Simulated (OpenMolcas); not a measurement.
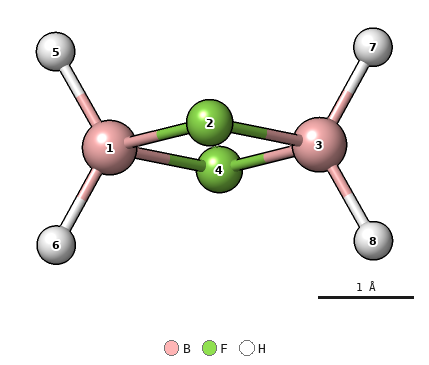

Figure 1. The structure (ball-and-stick view, seen at a tilt; atoms are numbered from 1 in the order of the input).

# B2H4F2: single-point calculation (part 1 of 3)

System: B2H4F2, SMILES [BH2-]1[F+][BH2-][F+]1.
Method: CASPT2/ANO-RCC-VDZP, DKH2 (OpenMolcas 26.06).

The geometry comes from this level: PBE0-D4/def2-TZVP.

**The program's output**
```
--- Start Module: gateway ---

                                              &GATEWAY

                       available to each process: 1.9 GB of memory, 1 thread

++    Symmetry information:
      ---------------------

                    Character Table for C1

                             E
                    a        1  x, y, xy, Rz, z, xz, Ry, yz, Rx, I
--

++    Basis set information:
      ----------------------

      Basis set label: B.ANO-RCC...3S2P1D.

      Electronic valence basis set:
      ------------------
      Associated Effective Charge   5.000000 au
      Associated Actual Charge      5.000000 au
      Nuclear Model: Point charge

      Shell  nPrim  nBasis  Cartesian Spherical Contaminant
         s      14       3        X
         p       9       2        X
         d       5       1                 X

      Basis set label: F.ANO-RCC...3S2P1D.

      Electronic valence basis set:
      ------------------
      Associated Effective Charge   9.000000 au
      Associated Actual Charge      9.000000 au
      Nuclear Model: Point charge

      Shell  nPrim  nBasis  Cartesian Spherical Contaminant
         s      14       3        X
         p       9       2        X
         d       4       1                 X

      Basis set label: B.ANO-RCC...3S2P1D.

      Electronic valence basis set:
      ------------------
      Associated Effective Charge   5.000000 au
      Associated Actual Charge      5.000000 au
      Nuclear Model: Point charge

      Shell  nPrim  nBasis  Cartesian Spherical Contaminant
         s      14       3        X
         p       9       2        X
         d       5       1                 X

      Basis set label: F.ANO-RCC...3S2P1D.

      Electronic valence basis set:
      ------------------
      Associated Effective Charge   9.000000 au
      Associated Actual Charge      9.000000 au
      Nuclear Model: Point charge

      Shell  nPrim  nBasis  Cartesian Spherical Contaminant
         s      14       3        X
         p       9       2        X
         d       4       1                 X

      Basis set label: H.ANO-RCC...2S1P.

      Electronic valence basis set:
      ------------------
      Associated Effective Charge   1.000000 au
      Associated Actual Charge      1.000000 au
      Nuclear Model: Point charge

      Shell  nPrim  nBasis  Cartesian Spherical Contaminant
         s       8       2        X
         p       4       1        X
--

++    Molecular structure info:
      -------------------------

                    ************************************************
                    **** Cartesian Coordinates / bohr, angstrom ****
                    ************************************************

     Center  Label                x              y              z                     x              y              z
        1      B1              -0.922186       1.790138      -0.555202             -0.488000       0.947300      -0.293800
        2      F2               1.204322       1.012893       1.267250              0.637300       0.536000       0.670600
        3      B3               0.922186      -1.789949       0.555391              0.488000      -0.947200       0.293900
        4      F4              -1.203378      -1.012704      -1.268195             -0.636800      -0.535900      -0.671100
        5      H5              -0.068030       2.942870      -2.287136             -0.036000       1.557300      -1.210300
        6      H6              -2.721584       2.472518       0.608492             -1.440200       1.308400       0.322000
        7      H7               2.721584      -2.473840      -0.607736              1.440200      -1.309100      -0.321600
        8      H8               0.066896      -2.941926       2.287136              0.035400      -1.556800       1.210300

                    ***************************************
                    *    InterNuclear Distances / bohr    *
                    ***************************************

               1 B1            2 F2            3 B3            4 F4            5 H5            6 H6
    1 B1       0.000000
    2 F2       2.906455        0.000000
    3 B3       4.177576        2.905558        0.000000
    4 F4       2.905744        4.040860        2.906475        0.000000
    5 H5       2.248993        4.239971        5.608927        4.239555        0.000000
    6 H6       2.248923        4.239953        5.607896        4.239537        3.955659        0.000000
    7 H7       5.609040        4.239689        2.249089        4.239864        6.320054        7.454779
    8 H8       5.607993        4.239634        2.248892        4.239796        7.454729        6.317409

               7 H7            8 H8
    7 H7       0.000000
    8 H8       3.955597        0.000000

                    *******************************************
                    *    InterNuclear Distances / angstrom    *
                    *******************************************

               1 B1            2 F2            3 B3            4 F4            5 H5            6 H6
    1 B1       0.000000
    2 F2       1.538030        0.000000
    3 B3       2.210678        1.537555        0.000000
    4 F4       1.537654        2.138331        1.538040        0.000000
    5 H5       1.190116        2.243696        2.968116        2.243476        0.000000
    6 H6       1.190079        2.243687        2.967571        2.243466        2.093244        0.000000
    7 H7       2.968176        2.243547        1.190167        2.243639        3.344429        3.944899
    8 H8       2.967622        2.243518        1.190062        2.243603        3.944873        3.343029

               7 H7            8 H8
    7 H7       0.000000
    8 H8       2.093212        0.000000

                    **************************************
                    *    Valence Bond Angles / degree    *
                    **************************************
                          Atom centers                 Phi
                      2 F2       1 B1       4 F4        88.09
                      2 F2       1 B1       5 H5       110.00
                      2 F2       1 B1       6 H6       110.00
                      4 F4       1 B1       5 H5       110.01
                      4 F4       1 B1       6 H6       110.01
                      5 H5       1 B1       6 H6       123.15
                      1 B1       2 F2       3 B3        91.91
                      2 F2       3 B3       4 F4        88.10
                      2 F2       3 B3       7 H7       110.02
                      2 F2       3 B3       8 H8       110.02
                      4 F4       3 B3       7 H7       110.00
                      4 F4       3 B3       8 H8       110.00
                      7 H7       3 B3       8 H8       123.14
                      1 B1       4 F4       3 B3        91.90

           ***************************************************************
           *              Valence Dihedral Angles / degree               *
           ***************************************************************
                    Atom centers                       Phi1     Phi2     Theta
           2 F2       1 B1       4 F4       3 B3         88.09    91.90     0.03
           3 B3       2 F2       1 B1       4 F4         91.91    88.09    -0.03
           3 B3       2 F2       1 B1       5 H5         91.91   110.00  -110.65
           3 B3       2 F2       1 B1       6 H6         91.91   110.00   110.60
           1 B1       2 F2       3 B3       4 F4         91.91    88.10     0.03
           1 B1       2 F2       3 B3       7 H7         91.91   110.02   110.64
           1 B1       2 F2       3 B3       8 H8         91.91   110.02  -110.59
           3 B3       4 F4       1 B1       5 H5         91.90   110.01   110.65
           3 B3       4 F4       1 B1       6 H6         91.90   110.01  -110.59
           1 B1       4 F4       3 B3       2 F2         91.90    88.10    -0.03
           1 B1       4 F4       3 B3       7 H7         91.90   110.00  -110.66
           1 B1       4 F4       3 B3       8 H8         91.90   110.00   110.61
--

            Nuclear Potential Energy            118.50067598 au

--- Stop Module: gateway /rc=_RC_ALL_IS_WELL_ ---

--- Start Module: seward ---

                                              &SEWARD

                       available to each process: 1.9 GB of memory, 1 thread

               SEWARD will generate:
                  Multipole Moment integrals up to order  2
                  Kinetic Energy integrals
                  Nuclear Attraction integrals (point charge)
                  One-Electron Hamiltonian integrals
                  Velocity integrals
                  Relativistic Douglas-Kroll-Hess integrals:
                    - Parametrization         : EXP
                    - DKH order of Hamiltonian: 2
                    - DKH order of Properties : 0
                         - multipole moment operators
                         - electric potential operators
                         - contact operators
                  Orbital angular momentum around (  0.0003   0.0001  -0.0002 )
                  Velocity quadrupole around (  0.0003   0.0001  -0.0002 )
                  Atomic mean-field integrals
                  RI decomposed two-electron repulsion integrals stored Cholesky style
                   - acCD auxiliary basis
                   - CD Threshold:   1.00E-04

                   Integrals are discarded if absolute value <: 1.00E-14
                   Integral cutoff threshold is set to       <: 1.00E-16

            Nuclear Potential Energy            118.50067598 au

      Basis set specifications :
      Symmetry species         a
      Basis functions           76

--- Stop Module: seward /rc=_RC_ALL_IS_WELL_ ---
--- Module seward spent 1 second ---

--- Start Module: rasscf ---

                                              &RASSCF

                       available to each process: 1.9 GB of memory, 1 thread

      Header of the ONEINT file:
      --------------------------

      OrdInt status: non-squared

      Cartesian coordinates in angstrom:
      -----------------------------------------------------
      No.  Label        X            Y            Z
      -----------------------------------------------------
       1   B1        -0.48800000   0.94730000  -0.29380000
       2   F2         0.63730000   0.53600000   0.67060000
       3   B3         0.48800000  -0.94720000   0.29390000
       4   F4        -0.63680000  -0.53590000  -0.67110000
       5   H5        -0.03600000   1.55730000  -1.21030000
       6   H6        -1.44020000   1.30840000   0.32200000
       7   H7         1.44020000  -1.30910000  -0.32160000
       8   H8         0.03540000  -1.55680000   1.21030000
      -----------------------------------------------------
      Nuclear repulsion energy =  118.50067598

++    Wave function specifications:
      -----------------------------

      Number of closed shell electrons          24
      Number of electrons in active shells       8
      Max number of holes in RAS1 space          0
      Max nr of electrons in RAS3 space          0
      Number of inactive orbitals               12
      Number of active orbitals                  8
      Number of secondary orbitals              56
      Spin quantum number                      0.0
      State symmetry                             1
--

++    Orbital specifications:
      -----------------------

      Symmetry species                           1
                                                 a
      Frozen orbitals                            0
      Inactive orbitals                         12
      Active orbitals                            8
      RAS1 orbitals                              0
      RAS2 orbitals                              8
      RAS3 orbitals                              0
      Secondary orbitals                        56
      Deleted orbitals                           0
      Number of basis functions                 76
--

++    CI expansion specifications:
      ----------------------------

      Number of CSFs                          1764
      Number of spin combinations             2485
      Number of determinants                  4900
      Number of root(s) required                 1
      Root chosen for geometry opt.              1
      CI root used                               1

      highest root included in the CI            1
      max. size of the explicit Hamiltonian    200
--

++    Optimization specifications:
      ----------------------------

      RASSCF algorithm: LK RI/DF
      Maximum number of macro iterations       200
      Maximum number of SX iterations          100
      Threshold for RASSCF energy            1.000E-08
      Threshold for max MO rotation          1.000E-01
      Threshold for max BLB element          1.000E-04
      Level shift parameter                  5.000E-01
      Make Quasi-Newton update
--

      The MO-coefficients are taken from the file:
      step2.RasOrb
      Title: RASSCF average (pseudo-natural) orbitals

      Total molecular charge    0.00

      ************************************************************************************************************************
      *                                            Wave function control section                                             *
      ************************************************************************************************************************

                                         RASSCF iterations: Energy and convergence statistics
                                         ----------------------------------------------------

          iter iter root      energy       change     param      element    value   shift minimum  type update hh:mm:ss
 Nr of preliminary CI iterations:   3
        1   1    4    1  -250.96207433    0.00E+00  -5.74E-05   15  63 1  1.93E-05   0.00   0.00    SX    NO    0:00:00
        2   1    4    1  -250.96207433   -2.20E-09  -3.64E-05   15  63 1  3.60E-06   0.00   0.00    SX    NO    0:00:00
        3   1    3    1  -250.96207433   -5.33E-10  -2.57E-05   15  63 1  1.54E-06   0.00   0.00    SX    NO    0:00:00
        4   4    4    1  -250.96207455   -2.21E-07* -3.74E-05   15  63 1 -1.45E-05   0.00   0.00    SX    NO    0:00:00
        5   1    4    1  -250.96207455   -8.39E-10  -3.98E-05    8  38 1 -3.59E-06   0.00   1.49    QN   YES    0:00:00
      Convergence after  5 iterations
        6   1    4    1  -250.96207455   -2.49E-10  -3.98E-05   15  63 1  3.26E-06   0.00   1.49    QN   YES    0:00:00

      ************************************************************************************************************************
                                                      Wave function printout:
                       occupation of active orbitals, and spin coupling of open shells (u,d: Spin up or down)
      ************************************************************************************************************************
```

The OpenMolcas run behind this (8 atoms in its input) took 5.4 s of wall time on one thread of Intel Xeon 6975P-C (Granite Rapids). The command was `pymolcas step12.input > step12.log`. The host was shared with other jobs, which can slow a run.
